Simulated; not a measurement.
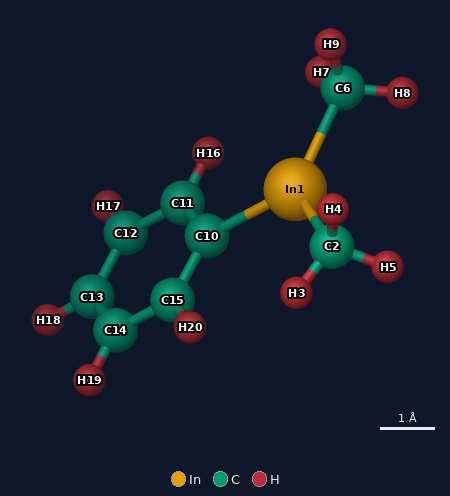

**Figure 1.** The structure (ball-and-stick view, seen at a tilt; atoms are numbered from 1 in the order of the input). Sticks mark near contacts. Bond lengths as drawn: C–C 1.40 to 1.41 Å, C–H 1.10 to 1.11 Å and C–In 2.18 to 2.19 Å.

## Two runs on C$_{8}$H$_{11}$In

System: C$_{8}$H$_{11}$In, multiplicity 3.
Method of run 1: UKS PBE0-D4/def2-TZVP.

The geometry comes from this level: PBE-D4/def2-SVP. Text and figures count atoms from 1; the logs count them from 0 in places.

### The input, run 1
```yaml
crystal:
  periodic: [false, false, false]
  atoms:
    - {symbol: In, position_ang: [0.806736, 1.427147, -0.003143]}
    - {symbol: C, position_ang: [2.776547, 1.508251, 0.945514]}
    - {symbol: H, position_ang: [3.012252, 0.561546, 1.468730]}
    - {symbol: H, position_ang: [2.819909, 2.343661, 1.672402]}
    - {symbol: H, position_ang: [3.551572, 1.689774, 0.173384]}
    - {symbol: C, position_ang: [-0.142222, 3.153525, -0.955220]}
    - {symbol: H, position_ang: [-1.072496, 2.864095, -1.480978]}
    - {symbol: H, position_ang: [0.552448, 3.622058, -1.680579]}
    - {symbol: H, position_ang: [-0.390981, 3.911764, -0.185085]}
    - {symbol: C, position_ang: [-0.266233, -0.471302, 0.001041]}
    - {symbol: C, position_ang: [-1.522167, -0.600315, -0.634560]}
    - {symbol: C, position_ang: [-2.215870, -1.821803, -0.635041]}
    - {symbol: C, position_ang: [-1.662646, -2.941866, 0.006368]}
    - {symbol: C, position_ang: [-0.416326, -2.836224, 0.644701]}
    - {symbol: C, position_ang: [0.272506, -1.612005, 0.638738]}
    - {symbol: H, position_ang: [-1.975261, 0.267488, -1.143271]}
    - {symbol: H, position_ang: [-3.193347, -1.901630, -1.136820]}
    - {symbol: H, position_ang: [-2.204648, -3.900459, 0.008677]}
    - {symbol: H, position_ang: [0.020086, -3.713051, 1.148952]}
    - {symbol: H, position_ang: [1.250120, -1.550654, 1.146192]}
basis:
  gaussian: {orbitals: def2-TZVP}
magnetization: {spin_polarized: true, initial_magnetization: 2}
hamiltonian: {xc: pbe0, dispersion: d4}
scf: {omitted_lower_state_checks: [starts]}
output: {orbitals: {seedname: orbitals}}
```

Launched with:
```bash
dft run in.yaml --threads 4 --pin off --events-out ev --progress --plain --max-ram 6963MiB
```

Hardware: 4 threads of Arm Neoverse V2, 23 GiB of memory available, shared host.

### Output (run 1)
```
Functional definition: PBE0
  parameter a = 0.25
  parameter kappa = 0.804
  parameter beta = 0.06672455060314922
  exchange = (1 - a)*pbe_x(kappa = kappa, mu = beta*pi^2/3) + a*exact_x
  correlation = pbe_c(beta = beta)
these checks for a lower state are left out or cut short: starts
2405 factors; their error is unknown
mean field evaluation 1: about -13613.8990 eV, gradient 6.7e1 eV
mean field evaluation 2: about -13558.0668 eV, gradient 1.1e2 eV
mean field evaluation 4: about -13634.1891 eV, gradient 2.2e1 eV
mean field evaluation 8: about -13637.3939 eV, gradient 8.4e-1 eV
mean field evaluation 16: about -13637.4200 eV, gradient 5.6e-2 eV
mean field evaluation 32: about -13637.4573 eV, gradient 8.0e-2 eV
mean field -13637.45801380 eV, -501.1673382060 hartree, gradient 2.0e-5 eV, S^2 2.055595; 0 other end points of the search recorded, 0 dependent functions left out
reference -13637.45806866 eV, -501.1673402222 hartree; 41, 39 occupied and 323, 325 virtual orbitals, 2405 factors
Total energy: -13637.91891905 eV, -501.1842761615 hartree
Checks for a lower state left out: starts
```

The input of run 2 differs as follows (lines with − go, lines with + come):
```diff
-magnetization: {spin_polarized: true, initial_magnetization: 2}
+total_charge: 1
+magnetization: {spin_polarized: true, initial_magnetization: 1}
```

What does this change do to the results?

The two differ by one electron: at this geometry, removing it changes the energy by 4.64 eV. The HOMO goes from −3.23 to −11.56 eV. The LUMO goes from −4.78 to −10.08 eV. Where the LUMO lies below the HOMO, the two belong to different spins, or the levels aren't filled from the bottom. On the same kind of shared host run 2 took about 3.2 times as long.

### Output (run 2)
```
Functional definition: PBE0
  parameter a = 0.25
  parameter kappa = 0.804
  parameter beta = 0.06672455060314922
  exchange = (1 - a)*pbe_x(kappa = kappa, mu = beta*pi^2/3) + a*exact_x
  correlation = pbe_c(beta = beta)
these checks for a lower state are left out or cut short: starts
2405 factors; their error is unknown
mean field evaluation 1: about -13607.5928 eV, gradient 7.0e1 eV
mean field evaluation 2: about -13505.9799 eV, gradient 1.3e2 eV
mean field evaluation 4: about -13632.0761 eV, gradient 7.4e0 eV
mean field evaluation 8: about -13632.0755 eV, gradient 7.4e0 eV
mean field evaluation 16: about -13632.7618 eV, gradient 2.0e0 eV
mean field evaluation 32: about -13632.8516 eV, gradient 3.5e-5 eV
mean field -13632.85162896 eV, -500.9980566856 hartree, gradient 9.9e-6 eV, S^2 0.758223; 0 other end points of the search recorded, 0 dependent functions left out
reference -13632.85167103 eV, -500.9980582316 hartree; 40, 39 occupied and 324, 325 virtual orbitals, 2405 factors
Total energy: -13633.27943950 eV, -501.0137784328 hartree
Checks for a lower state left out: starts
```

### The two runs side by side

```tsv
quantity	run 1	run 2
outcome	converged	converged
total energy (hartree)	−501.184276	−501.013778
HOMO (eV)	−3.23	−11.56
LUMO (eV)	−4.78	−10.08
⟨S²⟩	2.056	0.758
basis functions	364	364
wall time (shared host)	2.2 min	7 min
```
